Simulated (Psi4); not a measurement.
Run report: SiH$_{2}$O$_{2}$F, energy and gradient calculation

- system: SiH$_{2}$O$_{2}$F, multiplicity 2
- method: HF/def2-TZVPP, UHF (Psi4 1.11)

The geometry comes from this level: PBE0-D4/def2-TZVP.

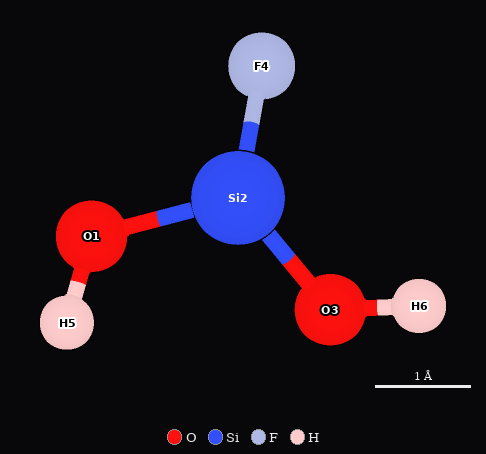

Figure 1. The input geometry (ball-and-stick view, seen on its broad side; atoms are numbered from 1 in the order of the input). Bond lengths as drawn: F–Si 1.59 Å, H–O 0.96 Å and O–Si 1.63 to 1.64 Å.

Key numbers:

```json
{"quantity": "outcome", "value": "converged"}
{"quantity": "total energy", "value": "−539.526854 hartree"}
{"quantity": "basis functions", "value": "163"}
{"quantity": "largest force", "value": "1.135 eV/Å"}
{"quantity": "⟨S²⟩", "value": "0.753"}
{"quantity": "dipole moment", "value": "2.84 D"}
{"quantity": "hardware", "value": "1 thread of Intel Xeon @ 2.50GHz (Skylake/Cascade Lake), 12 GiB of memory available, shared host"}
{"quantity": "wall time", "value": "9.9 s"}
{"quantity": "peak memory", "value": "0.3 GiB"}
```

The input (calc.py):
```python
import psi4

psi4.set_memory('1600 MB')
psi4.set_num_threads(1)
psi4.core.set_output_file('run.log', False)

mol = psi4.geometry("""
0 2
O     -0.887300     1.032000    -0.626300
Si     0.382900     0.026200    -0.446500
O      0.346300    -0.560700     1.083400
F      0.159400    -1.133900    -1.516300
H     -1.051600     1.658800     0.081100
H      1.092300    -1.086600     1.378500
symmetry c1
""")

psi4.set_options(dict(basis='def2-TZVPP', reference='uhf', scf_type='df', guess='core'))

result, w = psi4.gradient('hf', molecule=mol, return_wfn=True)
print('gradient / Eh bohr^-1')
print(result.np.round(6))
print(f'energy = {w.energy():.10f} Eh')
```

Command:
```bash
python calc.py
```

The program's output:
```
gradient() will perform analytic gradient computation.

   => Loading Basis Set <=

    Name: DEF2-TZVPP
    Role: ORBITAL
    Keyword: BASIS

         ---------------------------------------------------------
                                   SCF
                              UHF Reference
                        1 Threads,   1525 MiB Core
         ---------------------------------------------------------

  ==> Geometry <==

    Molecular point group: c1
    Full point group: C1

    Geometry (in Angstrom), charge = 0, multiplicity = 2:

       Center              X                  Y                   Z               Mass
    ------------   -----------------  -----------------  -----------------  -----------------
         O           -0.950629576071     1.188755820101    -0.224764377859    15.994914619570
         SI           0.319570423929     0.182955820101    -0.044964377859    27.976926534650
         O            0.282970423929    -0.403944179899     1.484935622141    15.994914619570
         F            0.096070423929    -0.977144179899    -1.114764377859    18.998403162730
         H           -1.114929576071     1.815555820101     0.482635622141     1.007825032230
         H            1.028970423929    -0.929844179899     1.780035622141     1.007825032230

  Running in c1 symmetry.

  Rotational constants: A =      0.24984  B =      0.23666  C =      0.13297 [cm^-1]
  Rotational constants: A =   7489.92186  B =   7094.76714  C =   3986.38604 [MHz]
  Nuclear repulsion =  177.531812318365184

  Charge       = 0
  Multiplicity = 2
  Electrons    = 41
  Nalpha       = 21
  Nbeta        = 20

  ==> Algorithm <==

  SCF Algorithm Type is DF.
  DIIS enabled.
  MOM disabled.
  Fractional occupation disabled.
  Guess Type is CORE.
  Energy threshold   = 1.00e-08
  Density threshold  = 1.00e-08
  Integral threshold = 1.00e-12

  ==> Primary Basis <==

  Basis Set: DEF2-TZVPP
    Blend: DEF2-TZVPP
    Number of shells: 59
    Number of basis functions: 163
    Number of Cartesian functions: 186
    Spherical Harmonics?: true
    Max angular momentum: 3

   => Loading Basis Set <=

    Name: (DEF2-TZVPP AUX)
    Role: JKFIT
    Keyword: DF_BASIS_SCF

  ==> Integral Setup <==

  DFHelper Memory: AOs need 0.083 GiB; user supplied 1.118 GiB.
  SCF_SUBTYPE=INCORE selected. In-core MEM_DF algorithm will be used.
  Using in-core AOs.

  ==> MemDFJK: Density-Fitted J/K Matrices <==

    J tasked:                   Yes
    K tasked:                   Yes
    wK tasked:                   No
    Memory [MiB]:              1144
    Algorithm:                 Core
    Schwarz Cutoff:           1E-12
    Mask sparsity (%):       2.7777
    Fitting Condition:        1E-10

   => Auxiliary Basis Set <=

  Basis Set: (DEF2-TZVPP AUX)
    Blend: DEF2-UNIVERSAL-JKFIT
    Number of shells: 125
    Number of basis functions: 395
    Number of Cartesian functions: 474
    Spherical Harmonics?: true
    Max angular momentum: 4

  Minimum eigenvalue in the overlap matrix is 1.7876802132E-03.
  Reciprocal condition number of the overlap matrix is 3.1692684222E-04.
    Using symmetric orthogonalization.

  ==> Pre-Iterations <==

  SCF Guess: Core (One-Electron) Hamiltonian.

   -------------------------------------------------------
    Irrep   Nso     Nmo     Nalpha   Nbeta   Ndocc  Nsocc
   -------------------------------------------------------
     A        163     163      21      20      20       1
   -------------------------------------------------------
    Total     163     163      21      20      20       1
   -------------------------------------------------------

  ==> Iterations <==

                           Total Energy        Delta E     RMS |[F,P]|

   @DF-UHF iter   1:  -361.65271992943497   -3.61653e+02   1.35755e-01 ADIIS
   @DF-UHF iter   2:  -385.35625429065738   -2.37035e+01   5.69193e-02 ADIIS/DIIS
   @DF-UHF iter   3:  -472.62467803433850   -8.72684e+01   6.39397e-02 ADIIS/DIIS
   @DF-UHF iter   4:  -509.87418397165663   -3.72495e+01   4.33752e-02 ADIIS/DIIS
   @DF-UHF iter   5:  -525.30613886477886   -1.54320e+01   3.35320e-02 ADIIS/DIIS
   @DF-UHF iter   6:  -538.25702345738762   -1.29509e+01   1.08565e-02 ADIIS/DIIS
   @DF-UHF iter   7:  -539.18097162493541   -9.23948e-01   5.20850e-03 ADIIS/DIIS
   @DF-UHF iter   8:  -539.46301379386614   -2.82042e-01   1.79922e-03 ADIIS/DIIS
   @DF-UHF iter   9:  -539.51216353838493   -4.91497e-02   6.30989e-04 ADIIS/DIIS
   @DF-UHF iter  10:  -539.52108596109065   -8.92242e-03   3.71027e-04 ADIIS/DIIS
   @DF-UHF iter  11:  -539.52543639763269   -4.35044e-03   1.75151e-04 ADIIS/DIIS
   @DF-UHF iter  12:  -539.52651730217372   -1.08090e-03   7.78827e-05 DIIS
   @DF-UHF iter  13:  -539.52676388483269   -2.46583e-04   3.94849e-05 DIIS
   @DF-UHF iter  14:  -539.52684684004362   -8.29552e-05   1.23854e-05 DIIS
   @DF-UHF iter  15:  -539.52685269687970   -5.85684e-06   4.81466e-06 DIIS
   @DF-UHF iter  16:  -539.52685360179350   -9.04914e-07   1.93808e-06 DIIS
   @DF-UHF iter  17:  -539.52685376836723   -1.66574e-07   6.93984e-07 DIIS
   @DF-UHF iter  18:  -539.52685378920626   -2.08390e-08   2.14753e-07 DIIS
   @DF-UHF iter  19:  -539.52685379118725   -1.98099e-09   7.07448e-08 DIIS
   @DF-UHF iter  20:  -539.52685379139325   -2.06001e-10   2.45718e-08 DIIS
   @DF-UHF iter  21:  -539.52685379141997   -2.67164e-11   7.94167e-09 DIIS
  Energy and wave function converged.

  ==> Post-Iterations <==

   @Spin Contamination Metric:   3.103456665E-03
   @S^2 Expected:                7.500000000E-01
   @S^2 Observed:                7.531034567E-01
   @S   Expected:                5.000000000E-01
   @S   Observed:                5.000000000E-01

    Orbital Energies [Eh]
    ---------------------

    Alpha Occupied:

       1A    -68.849954     2A    -26.287521     3A    -20.582122
       4A    -20.576021     5A     -6.190370     6A     -4.301434
       7A     -4.295129     8A     -4.294573     9A     -1.592951
      10A     -1.379789    11A     -1.356783    12A     -0.800366
      13A     -0.733989    14A     -0.715526    15A     -0.672270
      16A     -0.655875    17A     -0.608540    18A     -0.585486
      19A     -0.548748    20A     -0.543032    21A     -0.366018

    Alpha Virtual:

      22A      0.124378    23A      0.132293    24A      0.164644
      25A      0.196159    26A      0.215523    27A      0.304125
      28A      0.343417    29A      0.349386    30A      0.413346
      31A      0.466688    32A      0.494196    33A      0.499210
      34A      0.527898    35A      0.565280    36A      0.582667
      37A      0.616585    38A      0.642474    39A      0.662125
      40A      0.681375    41A      0.694853    42A      0.708979
      43A      0.801683    44A      0.822992    45A      0.845485
      46A      0.883104    47A      0.912906    48A      0.921762
      49A      0.932100    50A      0.961783    51A      1.062827
      52A      1.094145    53A      1.152649    54A      1.152841
      55A      1.203883    56A      1.217858    57A      1.236751
      58A      1.246629    59A      1.304890    60A      1.347676
      61A      1.381638    62A      1.421224    63A      1.475553
      64A      1.481627    65A      1.503229    66A      1.574574
      67A      1.618297    68A      1.648695    69A      1.871596
      70A      1.894901    71A      2.030836    72A      2.049908
      73A      2.088791    74A      2.150074    75A      2.163902
      76A      2.220743    77A      2.263138    78A      2.322220
      79A      2.367784    80A      2.412094    81A      2.432702
      82A      2.505686    83A      2.723215    84A      2.768925
      85A      2.836155    86A      2.907947    87A      2.953525
      88A      3.093215    89A      3.112043    90A      3.225703
      91A      3.268071    92A      3.489040    93A      3.528842
      94A      3.537698    95A      3.544151    96A      3.664010
      97A      3.673128    98A      3.743806    99A      3.771542
     100A      3.794269   101A      3.865331   102A      3.935500
     103A      3.964041   104A      4.126290   105A      4.146536
     106A      4.158006   107A      4.316747   108A      4.334767
     109A      4.350192   110A      4.379580   111A      4.415436
     112A      4.606630   113A      4.623425   114A      4.831162
     115A      4.883395   116A      4.964946   117A      5.218674
     118A      5.261744   119A      5.427718   120A      5.471452
     121A      5.643152   122A      5.680810   123A      5.709925
     124A      5.746438   125A      5.872733   126A      5.893680
     127A      5.977987   128A      6.044035   129A      6.694466
     130A      6.905958   131A      6.910018   132A      6.969860
     133A      7.010922   134A      7.028125   135A      7.036098
     136A      7.057225   137A      7.060896   138A      7.091995
     139A      7.138426   140A      7.150031   141A      7.188586
     142A      7.277751   143A      7.404144   144A      7.407514
     145A      7.414166   146A      7.448108   147A      7.489976
     148A      7.508305   149A      7.652564   150A      7.695263
     151A      7.780426   152A      7.798544   153A      7.979373
     154A      8.029946   155A      8.947778   156A      8.973272
     157A      9.226775   158A      9.287302   159A      9.534826
     160A     12.182464   161A     45.230623   162A     45.233267
     163A     58.763211

    Beta Occupied:

       1A    -68.843540     2A    -26.283931     3A    -20.577404
       4A    -20.571801     5A     -6.180004     6A     -4.291042
       7A     -4.290596     8A     -4.282566     9A     -1.582415
      10A     -1.366511    11A     -1.343927    12A     -0.785360
      13A     -0.727176    14A     -0.700815    15A     -0.658008
      16A     -0.649935    17A     -0.579020    18A     -0.570068
      19A     -0.540947    20A     -0.528335

    Beta Virtual:

      21A      0.057369    22A      0.138706    23A      0.145127
      24A      0.187210    25A      0.213717    26A      0.234707
      27A      0.349692    28A      0.375195    29A      0.381468
      30A      0.418510    31A      0.476261    32A      0.511021
      33A      0.516981    34A      0.541788    35A      0.579027
      36A      0.597943    37A      0.621366    38A      0.649002
      39A      0.666721    40A      0.684345    41A      0.704420
      42A      0.720244    43A      0.810009    44A      0.830940
      45A      0.848525    46A      0.884709    47A      0.915254
      48A      0.927715    49A      0.938013    50A      0.967332
      51A      1.066310    52A      1.099076    53A      1.158449
      54A      1.179427    55A      1.216581    56A      1.241054
      57A      1.249206    58A      1.260691    59A      1.325519
      60A      1.365707    61A      1.406997    62A      1.424916
      63A      1.487931    64A      1.508018    65A      1.517029
      66A      1.584061    67A      1.629053    68A      1.658846
      69A      1.881694    70A      1.905028    71A      2.034216
      72A      2.052876    73A      2.093320    74A      2.155317
      75A      2.170239    76A      2.227375    77A      2.267305
      78A      2.326041    79A      2.372814    80A      2.417067
      81A      2.437418    82A      2.509284    83A      2.727711
      84A      2.774171    85A      2.839068    86A      2.910719
      87A      2.958487    88A      3.098737    89A      3.118226
      90A      3.231009    91A      3.270755    92A      3.491367
      93A      3.530027    94A      3.538410    95A      3.544767
      96A      3.665999    97A      3.674841    98A      3.749235
      99A      3.773858   100A      3.799014   101A      3.870255
     102A      3.935509   103A      3.964895   104A      4.127076
     105A      4.148419   106A      4.160409   107A      4.317458
     108A      4.335249   109A      4.351880   110A      4.380573
     111A      4.419400   112A      4.608296   113A      4.624919
     114A      4.834405   115A      4.890845   116A      4.968853
     117A      5.220269   118A      5.263679   119A      5.431120
     120A      5.475571   121A      5.647607   122A      5.685602
     123A      5.714345   124A      5.750653   125A      5.876437
     126A      5.897334   127A      5.982429   128A      6.048207
     129A      6.711407   130A      6.910488   131A      6.914849
     132A      6.974175   133A      7.013625   134A      7.033685
     135A      7.039259   136A      7.063778   137A      7.064709
     138A      7.096440   139A      7.143312   140A      7.156454
     141A      7.193257   142A      7.283507   143A      7.405455
     144A      7.408947   145A      7.416449   146A      7.450508
     147A      7.493617   148A      7.511243   149A      7.655050
     150A      7.697838   151A      7.782791   152A      7.801574
     153A      7.982540   154A      8.033887   155A      8.951126
     156A      8.976885   157A      9.233209   158A      9.291142
     159A      9.540244   160A     12.191585   161A     45.233126
     162A     45.235933   163A     58.765383

    Final Occupation by Irrep:
              A
    DOCC [    20 ]
    SOCC [     1 ]
    NA   [    21 ]
    NB   [    20 ]

  @DF-UHF Final Energy:  -539.52685379141997

   => Energetics <=

    Nuclear Repulsion Energy =            177.5318123183651835
    One-Electron Energy =               -1102.8274355465302961
    Two-Electron Energy =                 385.7687694367452309
    Total Energy =                       -539.5268537914198532

  UHF NO Occupations:
  HONO-2 :   19  A 1.9996835
  HONO-1 :   20  A 1.9990262
  HONO-0 :   21  A 1.0000000
  LUNO+0 :   22  A 0.0009738
  LUNO+1 :   23  A 0.0003165
  LUNO+2 :   24  A 0.0001476
  LUNO+3 :   25  A 0.0000332

Computation Completed

Properties will be evaluated at   0.000000,   0.000000,   0.000000 [a0]

Properties computed using the SCF density matrix

 Multipole Moments:

 ------------------------------------------------------------------------------------
     Multipole            Electronic (a.u.)      Nuclear  (a.u.)        Total (a.u.)
 ------------------------------------------------------------------------------------

 L = 1.  Multiply by 2.5417464519 to convert [e a0] to [Debye]
 Dipole X            :          0.8370117           -0.1674536            0.6695581
 Dipole Y            :         -1.3809858            1.7598804            0.3788947
 Dipole Z            :         -2.3652006            3.1778778            0.8126772
 Magnitude           :                                                    1.1190681

 ------------------------------------------------------------------------------------

	total time  =          5 seconds =       0.08 minutes

         ------------------------------------------------------------
                                   SCF GRAD
         ------------------------------------------------------------

  ==> Geometry <==

    Molecular point group: c1
    Full point group: C1

    Geometry (in Angstrom), charge = 0, multiplicity = 2:

       Center              X                  Y                   Z               Mass
    ------------   -----------------  -----------------  -----------------  -----------------
         O           -0.950629576071     1.188755820101    -0.224764377859    15.994914619570
         SI           0.319570423929     0.182955820101    -0.044964377859    27.976926534650
         O            0.282970423929    -0.403944179899     1.484935622141    15.994914619570
         F            0.096070423929    -0.977144179899    -1.114764377859    18.998403162730
         H           -1.114929576071     1.815555820101     0.482635622141     1.007825032230
         H            1.028970423929    -0.929844179899     1.780035622141     1.007825032230

  Nuclear repulsion =  177.531812318365184

  ==> Basis Set <==

  Basis Set: DEF2-TZVPP
    Blend: DEF2-TZVPP
    Number of shells: 59
    Number of basis functions: 163
    Number of Cartesian functions: 186
    Spherical Harmonics?: true
    Max angular momentum: 3

  ==> DFJKGrad: Density-Fitted SCF Gradients <==

    Gradient:                    1
    J tasked:                  Yes
    K tasked:                  Yes
    wK tasked:                  No
    Integrals threads:           1
    Memory [MiB]:             1144
    Schwarz Cutoff:          1E-12
    Fitting Condition:       1E-10

   => Auxiliary Basis Set <=

  Basis Set: (DEF2-TZVPP AUX)
    Blend: DEF2-UNIVERSAL-JKFIT
    Number of shells: 125
    Number of basis functions: 395
    Number of Cartesian functions: 474
    Spherical Harmonics?: true
    Max angular momentum: 4

  -Total Gradient:
     Atom            X                  Y                   Z
    ------   -----------------  -----------------  -----------------
       1       -0.008508964313    -0.006854611340    -0.018440441891
       2        0.015647850864     0.009222816179     0.001933551218
       3       -0.019228292045     0.007754792304     0.007597754024
       4       -0.003184014955    -0.012404584325    -0.012810519802
       5       -0.002242639041     0.013781671244     0.016378371712
       6        0.017516059491    -0.011500084061     0.005341284736

	total time  =          2 seconds =       0.03 minutes
```

Standard output:
```
gradient / Eh bohr^-1
[[-0.008509 -0.006855 -0.01844 ]
 [ 0.015648  0.009223  0.001934]
 [-0.019228  0.007755  0.007598]
 [-0.003184 -0.012405 -0.012811]
 [-0.002243  0.013782  0.016378]
 [ 0.017516 -0.0115    0.005341]]
energy = -539.5268537914 Eh
```
